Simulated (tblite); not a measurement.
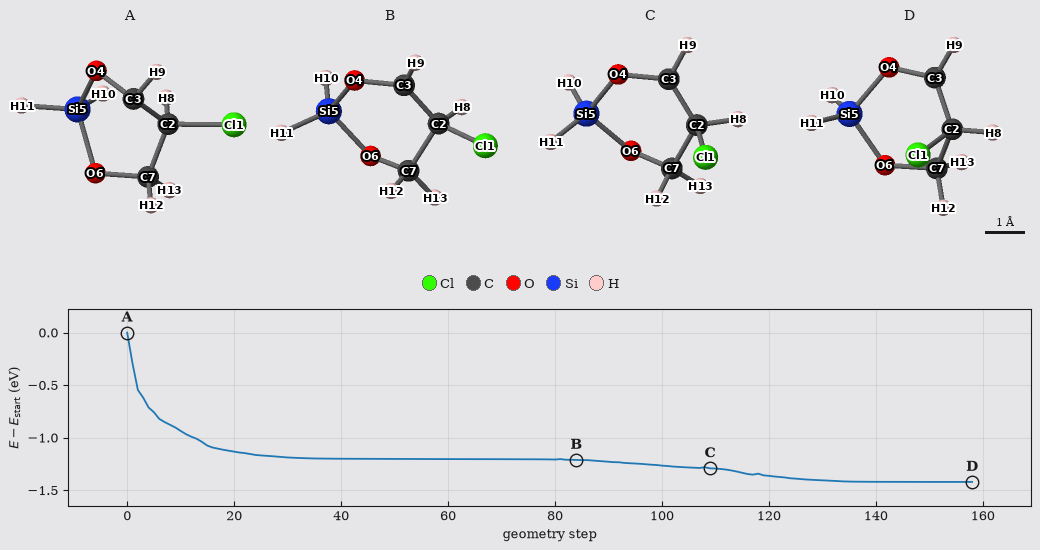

Frames of a relaxation of C₃H₆ClO₂Si (multiplicity 2), marked on the history of the run. A ball-and-stick model, seen at a tilt.

The calculation used GFN2-xTB geometry optimisation, gas phase (tblite 0.8.0). 

> Describe the path.

The energy falls by 1.421 eV in 158 geometry steps. The largest move after the best rigid fit is that of Cl1, 3.00 Å. Largest moves by element: Cl 3.00 Å, H 2.13 Å, C 1.21 Å, O 0.83 Å, Si 0.24 Å. Near-neighbour distances that change, for instance: C2–Si5 2.566 → 2.964 Å, Cl1–C2 1.765 → 1.974 Å, Si5–O6 1.732 → 1.624 Å, C2–C3 1.522 → 1.421 Å. Bond angles that change, for instance: C3–O4–Si5 106.3° → 121.9°, C2–C3–O4 106.4° → 121.8°, C2–C3–H9 109.7° → 122.1°. Cost: 0.89 s on 1 thread of Arm Neoverse V2 (shared host). From step 0 to 84: H10 moves most (1.04 Å), energy −1.211 eV. From step 84 to 109: Cl1 moves most (1.24 Å), energy −0.080 eV. From step 109 to 158: Cl1 moves most (0.97 Å), energy −0.129 eV.
